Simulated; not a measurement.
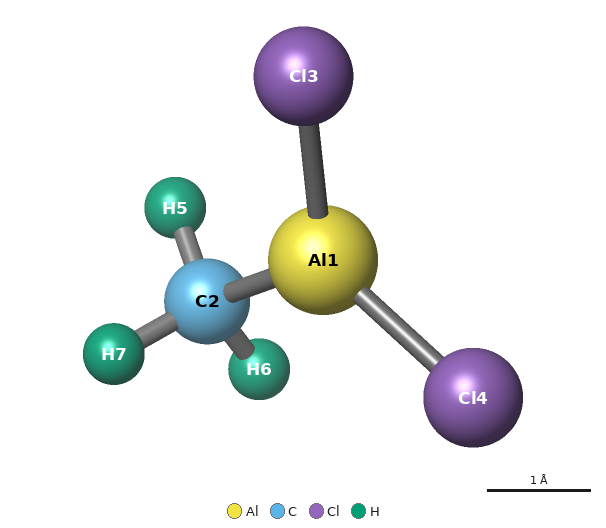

Atoms carry their numbers in the input. The geometry was computed by an optimisation with PBE0-D4/def2-TZVP.

Which atoms are bonded, and how long are the bonds?

| bond | length (Å) |
| --- | --- |
| Al1–C2 | 1.928 |
| Al1–Cl3 | 2.090 |
| Al1–Cl4 | 2.090 |
| C2–H5 | 1.092 |
| C2–H6 | 1.092 |
| C2–H7 | 1.095 |

The PBE0-D4/def2-TZVP relaxation behind this (7 atoms in its input) needed 9.5 s of wall time on 8 threads of Arm Neoverse V1. The host was shared, so the time is rough. The program was a development build.
